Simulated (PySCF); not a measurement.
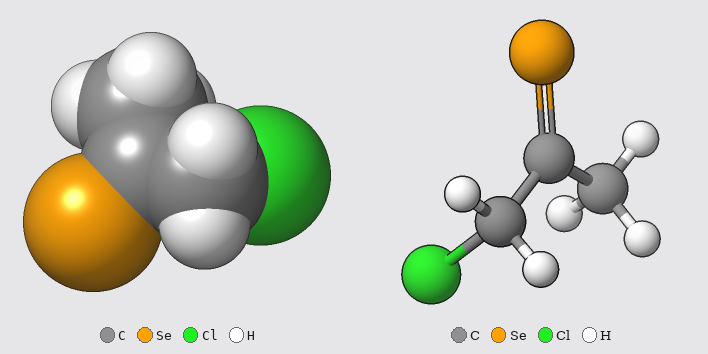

Two views of one molecule.

Computed geometry: GFN2-xTB optimisation. No frequency run is at hand to confirm it as a minimum.

Identify the structure.

The molecule is C₃H₅ClSe. As SMILES it reads `CC(=[Se])CCl`. It has no ring. Among its groups: C–Cl bond. The point group is C1. Coordination: 2 C tetrahedral; 1 C trigonal planar.

More results for the same structure follow; atom numbers are the same in all pictures, views and colours differ.

### Shape

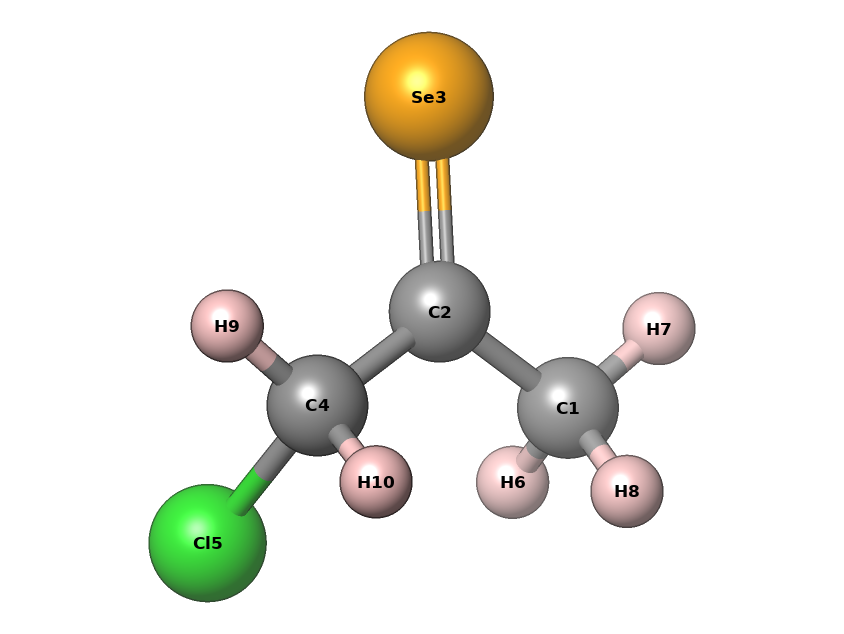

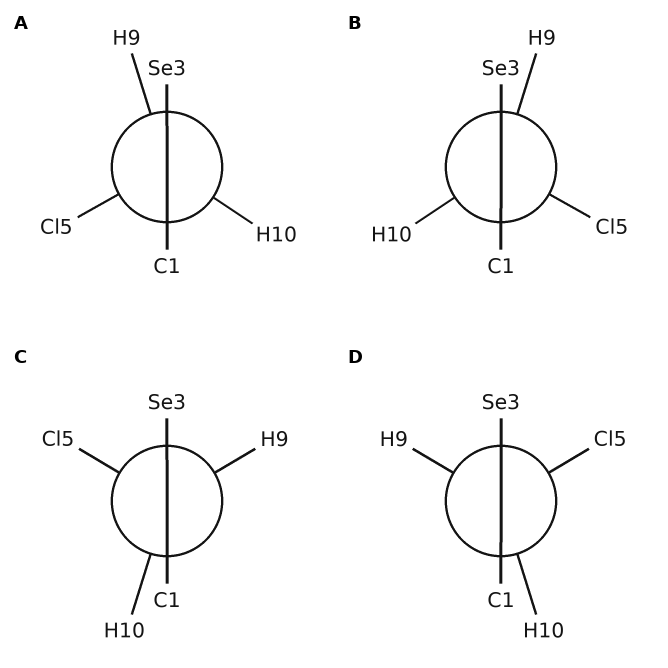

Depth is shown by fading: the farther an atom, the more it takes the colour of the background. Bonds that would overlap in a projection are set slightly apart. No frequency run is at hand to confirm it as a minimum.

**Which Newman projection shows the view along C2–C4, with C2 in front?**

B. The torsion angle Se3–C2–C4–Cl5 is 119°, anticlinal.

### Dipole moment

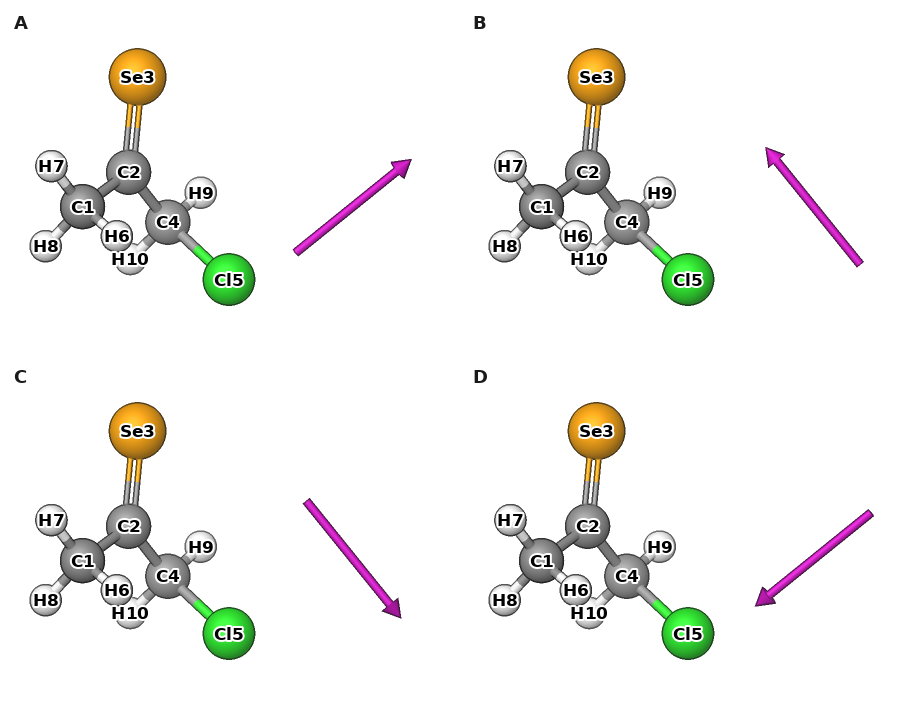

The same molecule four times, each with an arrow. No frequency run is at hand to confirm it as a minimum. Method: PBE0/def2-SVPD, gas phase (PySCF 2.14.0).

**Which arrow points along the dipole moment, from the negative to the positive end?**

D. The dipole moment is 1.94 D; it points from the side of Se3 to the side of H8 (the outermost atoms at the two ends).

### Polarisability

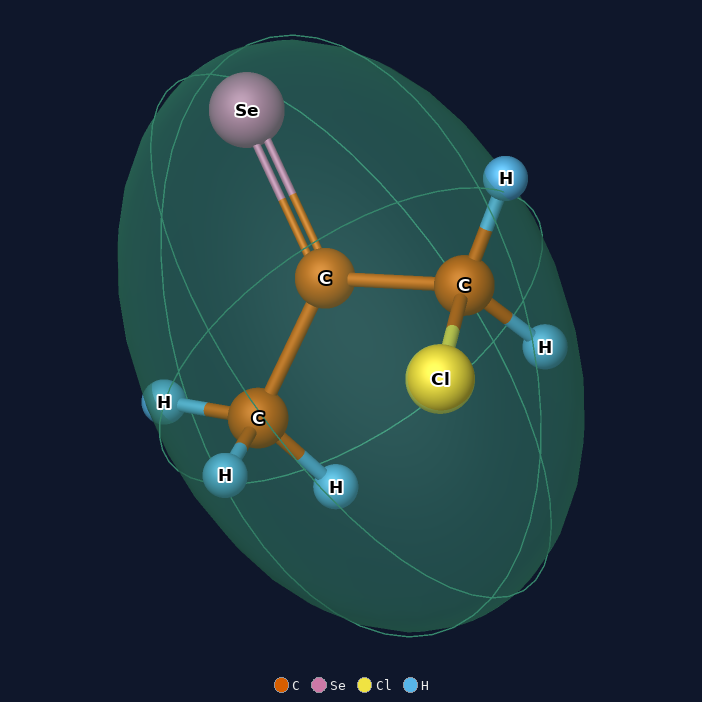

The ellipsoid shows the static dipole polarisability: its half-axes are proportional to the principal values. No frequency run is at hand to confirm it as a minimum. Computed with PBE0/def2-SVPD (PySCF 2.14.0).

**How large and how anisotropic is the polarisability?**

Principal values 62.8, 75.3, 108.3 bohr³; mean 82.1 bohr³ (12.17 Å³); anisotropy 40.7 bohr³, so the longest axis is 1.72 times the shortest.

### NMR shielding

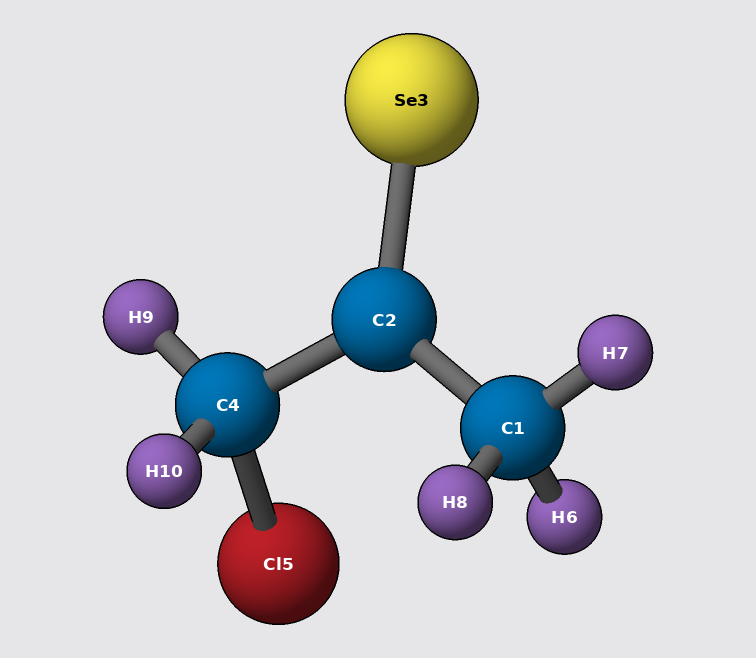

No frequency run is at hand to confirm it as a minimum. Properties computed with GIAO PBE0/pcSseg-1 NMR shielding, non-relativistic, gas phase (PySCF 2.14.0). Principal shieldings σ11 ≤ σ22 ≤ σ33, span Ω = σ33 − σ11, skew κ = 3(σiso − σ22)/Ω.

Give the shielding tensors of the Cl atoms.

```csv
atom,σ11,σ22,σ33,σiso,Ω,κ
Cl5,563.3,718.5,1071.0,784.3,507.7,0.39
```

Shieldings and span in ppm.

### Quadrupole coupling

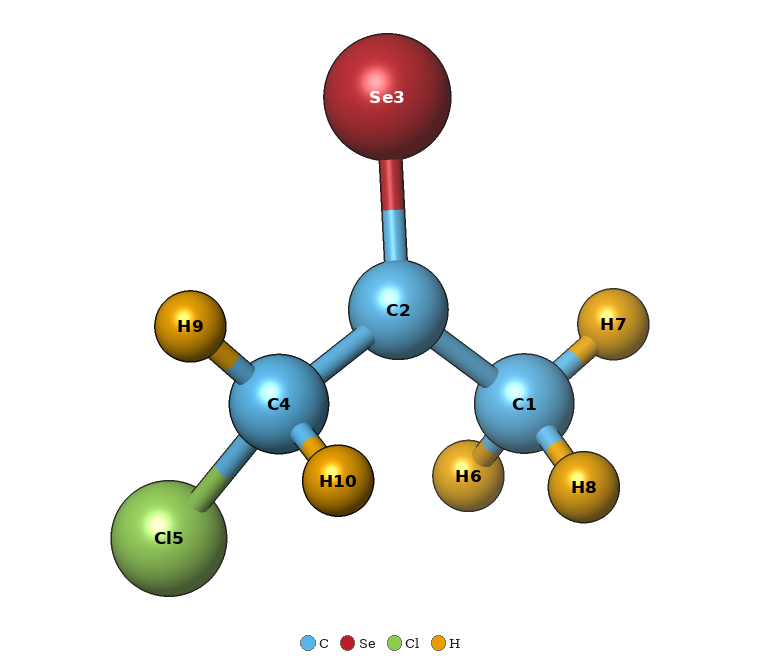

No frequency run is at hand to confirm it as a minimum. Electric field gradients from the ground-state density, PBE0/pcSseg-1 (PySCF 2.14.0), non-relativistic apart from any core potentials.

Give the largest field-gradient component, the quadrupole coupling constant and the asymmetry for 35Cl at Cl5 (Q = −81.7 mb).

| atom | V_zz (a.u.) | e²qQ/h (MHz) | η |
| --- | --- | --- | --- |
| Cl5 | 4.099 | −78.7 | 0.04 |

The geometry is semi-empirical. Around Se such bond lengths and angles can be off by a tenth of an ångström or more and by several degrees, and values that hang on the shape move with them.

Wall-clock times with 10 atoms in the input: PBE0/pcSseg-1 NMR shielding, 11 s; TDDFT PBE0/def2-SVPD, 12 s. They ran on one thread (processor not recorded). This isn't a like-for-like benchmark.
